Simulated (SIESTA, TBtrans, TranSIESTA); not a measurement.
# 5 atomic layers of CdS(001), S-terminated, between Ag(100) leads: electron transport

Aim: how much does the transmission of 5 atomic layers of CdS(001), S-terminated, between Ag(100) leads hang on the level of theory, and what does each level cost? The current runs along the third cell vector; the first and last atoms are layers of the leads.

Calculated with SIESTA 5.4.2, TranSIESTA 5.4.2 and TBtrans 5.4.2; PBE, numerical atomic orbitals (DZP), PseudoDojo norm-conserving files converted to PSML; other levels are named step by step, in the first sound run; inputs show where later runs differ.

## Step 1: The structure

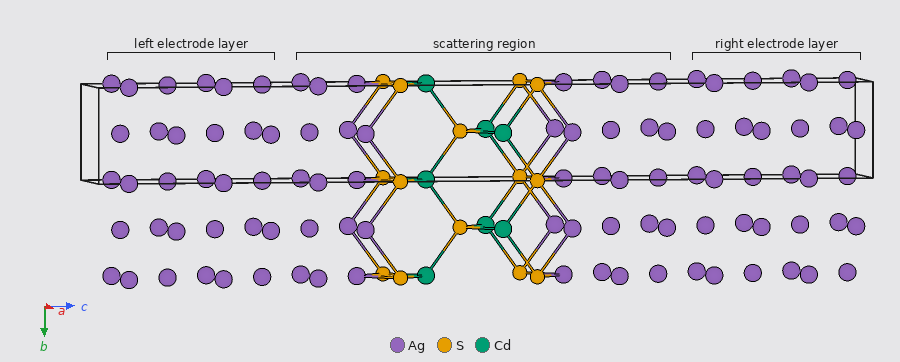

Start, viewed from the side, with the c axis across the page; silver purple, sulfur orange, cadmium teal. 1×2×1 cells are drawn. Some periodic images of atoms are drawn too.

The cell holds 31 atoms: 26 Ag, 3 S and 2 Cd. Cell: a = 4.150 Å, b = 4.150 Å, c = 33.970 Å, α = 90.0°, β = 90.0°, γ = 90.0°. Regions: left electrode layer, 8 atoms (8 Ag); scattering region, 15 atoms (10 Ag, 3 S and 2 Cd); right electrode layer, 8 atoms (8 Ag). The structure's axis is c.

Structure file:

```xyz
31
Lattice="4.1500 0.0000 0.0000 0.0000 4.1500 0.0000 0.0000 0.0000 33.9704" Properties=species:S:1:pos:R:3 pbc="T T T"
Ag    0.0000    0.0000    1.0375
Ag    2.0750    2.0750    1.0375
Ag    2.0750    0.0000    3.1125
Ag    0.0000    2.0750    3.1125
Ag    0.0000    0.0000    5.1875
Ag    2.0750    2.0750    5.1875
Ag    2.0750    0.0000    7.2625
Ag    0.0000    2.0750    7.2625
Ag    0.0000    0.0000    9.3375
Ag    2.0750    2.0750    9.3375
Ag    2.0750    0.0000   11.4125
Ag    0.0000    2.0750   11.4125
S     0.0000    0.0000   12.9457
Cd    2.0750    0.0000   14.4467
S     2.0750    2.0750   15.9477
Cd    0.0000    2.0750   17.4487
S     0.0000    0.0000   18.9496
Ag    2.0750    0.0000   20.4829
Ag    0.0000    2.0750   20.4829
Ag    0.0000    0.0000   22.5579
Ag    2.0750    2.0750   22.5579
Ag    2.0750    0.0000   24.6329
Ag    0.0000    2.0750   24.6329
Ag    0.0000    0.0000   26.7079
Ag    2.0750    2.0750   26.7079
Ag    2.0750    0.0000   28.7829
Ag    0.0000    2.0750   28.7829
Ag    0.0000    0.0000   30.8579
Ag    2.0750    2.0750   30.8579
Ag    2.0750    0.0000   32.9329
Ag    0.0000    2.0750   32.9329
```

## Step 2: The electrode

First the electrode alone: a periodic run of one principal layer, saved for the self-energies. Its Fermi level is the reference for all that follows.

Input file ELEC.fdf:

```
SystemLabel ELEC
NumberOfAtoms 8
NumberOfSpecies 3
%block ChemicalSpeciesLabel
  1 47 Ag
  2 16 S
  3 48 Cd
%endblock ChemicalSpeciesLabel
LatticeConstant 1.0 Ang
%block LatticeVectors
  4.150000 0.000000 0.000000
  0.000000 4.150000 0.000000
  0.000000 0.000000 8.300000
%endblock LatticeVectors
AtomicCoordinatesFormat Ang
%block AtomicCoordinatesAndAtomicSpecies
  0.000000 0.000000 1.037500 1
  2.075000 2.075000 1.037500 1
  2.075000 0.000000 3.112500 1
  0.000000 2.075000 3.112500 1
  0.000000 0.000000 5.187500 1
  2.075000 2.075000 5.187500 1
  2.075000 0.000000 7.262500 1
  0.000000 2.075000 7.262500 1
%endblock AtomicCoordinatesAndAtomicSpecies
XC.Functional GGA
XC.Authors PBE
PAO.BasisSize DZP
PAO.EnergyShift 0.01 Ry
PAO.SplitNorm 0.15
Mesh.Cutoff 300 Ry
ElectronicTemperature 300 K
Spin non-polarized
MaxSCFIterations 200
SCF.MustConverge true
SCF.DM.Tolerance 0.0001
SCF.H.Tolerance 0.001 eV
SCF.Mixer.Method Pulay
SCF.Mixer.Weight 0.05
SCF.Mixer.History 10
WriteMullikenPop 1
%block kgrid.MonkhorstPack
  6 0 0 0.0
  0 6 0 0.0
  0 0 12 0.0
%endblock kgrid.MonkhorstPack
Diag.ParallelOverK true
TS.HS.Save true
TS.DE.Save true
```

The run is started by

```
> OMP_NUM_THREADS=1 mpirun -n 4 siesta ELEC.fdf > dzp.lead.out
```

Log:

```text
[set-up: chosen lines alone; mixer, timer, moment and ruler lines and repeats of a warning are left out throughout]
                           *  WELCOME TO SIESTA  *
reinit: Reading from file ELEC.fdf
reinit: System Label: ELEC
Semicore shell(s) with  8 electrons included in the valence for Ag
Semicore shell(s) with  8 electrons included in the valence for Cd
%block PAO.Basis                 # Define Basis set
# WARNING: This information might be incomplete!
Ag                    5                    # Species label, number of l-shells
 n=4   0   1                         # n, l, Nzeta
   2.481
   1.000
 n=5   0   2                         # n, l, Nzeta
   6.899      5.057
   1.000      1.000
 n=4   1   1                         # n, l, Nzeta
   2.799
   1.000
 n=5   1   1                         # n, l, Nzeta
   6.899
   1.000
 n=4   2   2                         # n, l, Nzeta
   4.369      2.859
   1.000      1.000
S                     2                    # Species label, number of l-shells
 n=3   0   2                         # n, l, Nzeta
   4.449      3.085
   1.000      1.000
 n=3   1   2 P   1                   # n, l, Nzeta, Polarization, NzetaPol
   5.501      3.851
   1.000      1.000
Cd                    5                    # Species label, number of l-shells
 n=4   0   1                         # n, l, Nzeta
   2.393
   1.000
 n=5   0   2                         # n, l, Nzeta
   6.588      4.810
   1.000      1.000
 n=4   1   1                         # n, l, Nzeta
   2.689
   1.000
 n=5   1   1                         # n, l, Nzeta
   6.588
   1.000
 n=4   2   2                         # n, l, Nzeta
   3.960      2.575
   1.000      1.000
%endblock PAO.Basis
siesta: System type = bulk
initatomlists: Number of atoms, orbitals, and projectors:      8   152   144
redata: Spin configuration                          = none
redata: Mesh Cutoff                                 =   300.0000 Ry
redata: Max. number of SCF Iter                     =      200
Total number of electrons:   152.000000
siesta: k-grid: Number of k-points = 240
Attempting to read DM from file... Failed...
InitMesh: MESH = 48 x 48 x 90 = 207360
InitMesh: Mesh cutoff (required, used) =   300.000   324.961 Ry
[...]
iscf     Eharris(eV)        E_KS(eV)     FreeEng(eV)     dDmax    Ef(eV) dHmax(eV)
   scf:    1   -33626.765966   -33702.367965   -33702.377704  1.337438 -0.231572 13.179161
   scf:    2   -33720.193649   -33711.501987   -33711.512047  0.179377 -0.526206 11.363731
   scf:    3   -33748.043763   -33737.054961   -33737.061455  0.850529 -1.933627  0.555335
   scf:    4   -33736.408120   -33736.864621   -33736.870431  0.087527 -2.103785  1.002022
   scf:    5   -33737.217442   -33737.090571   -33737.097038  0.108393 -2.141066  0.178286
   scf:    6   -33737.091818   -33737.094392   -33737.100808  0.011917 -2.100508  0.074583
   scf:    7   -33737.095800   -33737.095522   -33737.101974  0.007305 -2.106330  0.007786
mix: Pulay -- inversion failed, > SVD [rank/size] 3 / 6
   scf:    8   -33737.095524   -33737.095523   -33737.101975  0.000057 -2.106058  0.007202
   scf:    9   -33737.095532   -33737.095528   -33737.101979  0.000145 -2.106015  0.005878
   scf:   10   -33737.095534   -33737.095531   -33737.101982  0.000119 -2.105980  0.004802
   scf:   11   -33737.095535   -33737.095533   -33737.101983  0.000097 -2.105953  0.003923
   scf:   12   -33737.095536   -33737.095535   -33737.101985  0.000100 -2.105977  0.003268
   scf:   13   -33737.095541   -33737.095539   -33737.101987  0.000335 -2.105829  0.000022
   scf:   14   -33737.095539   -33737.095539   -33737.101987  0.000000 -2.105829  0.000021
SCF Convergence by DM+H criterion
max |DM_out - DM_in|         :     0.0000002941
max |H_out - H_in|      (eV) :     0.0000211428
SCF cycle converged after 14 iterations
[...]
siesta: E_KS(eV) =           -33737.0955
[...]
Max    0.000479    constrained
[...]
siesta: Final energy (eV):
siesta:  Band Struct. =   -4818.943454
siesta:       Kinetic =   11528.622797
siesta:       Hartree =    7948.866836
siesta:         Edftu =       0.000000
siesta:       Eso     =       0.000000
siesta:    Ext. field =       0.000000
siesta:         Exch. =   -4763.548441
siesta:         Corr. =    -275.729129
siesta:     Bulk bias =       0.000000
siesta:   Exch.-corr. =   -5039.277570
siesta:  Ion-electron =  -28027.602796
siesta:       Ion-ion =  -20147.704805
siesta:       Ekinion =       0.000000
siesta: D3 dispersion =       0.000000
siesta:         Total =  -33737.095539
siesta:         Fermi =      -2.105829
[...]
WARNING: BASIS_ENTHALPY and BASIS_HARRIS_ENTHALPY files are deprecated. They will be removed in future releases.
[...]
Mulliken Atomic Populations:
Atom #   charge [q] valence [e]  Species
     1    -0.000000   19.000000  Ag
     2     0.000000   19.000000  Ag
     3    -0.000000   19.000000  Ag
     4     0.000000   19.000000  Ag
     5    -0.000000   19.000000  Ag
     6     0.000000   19.000000  Ag
     7    -0.000000   19.000000  Ag
     8     0.000000   19.000000  Ag
--------------------
 Total     0.000000
[...]
Job completed
Job completed
```

It took 26 s on 4 MPI ranks of Arm Neoverse V1, shared host; peak memory 0.82 GiB.

Numbers from this step:

| Quantity | Value |
| --- | --- |
| free energy | -33737.1020 eV |
| Fermi energy | -2.106 eV |
| orbitals | 152 |
| largest coupling past the next principal layer | 0 eV |

SIESTA lists orbital radii in bohr. The longest on the lead's atoms, 6.90 bohr, is 3.65 Å, so two such orbitals overlap up to 7.30 Å; the nearest atoms of layers two apart are 10.58 Å apart. The projectors of the pseudopotentials let the Hamiltonian reach a little farther than the overlap.

The open system couples each principal layer to its neighbours alone. The stored Hamiltonian has no element past the next layer.

[end of part 1 of 4]

[Logs are printed without paths, hosts, clocks, repeated set-up lines and the standing remarks that a program may print on its own settings, such as how far it seeks lower states.]

[Hosts, paths, dates, database ids (printed as entryN), source tags and the programs' standing remarks are cut or masked in the printed files.]

[The hand estimate by Mott's formula is printed only where it lies within 25 % of the full integral.]
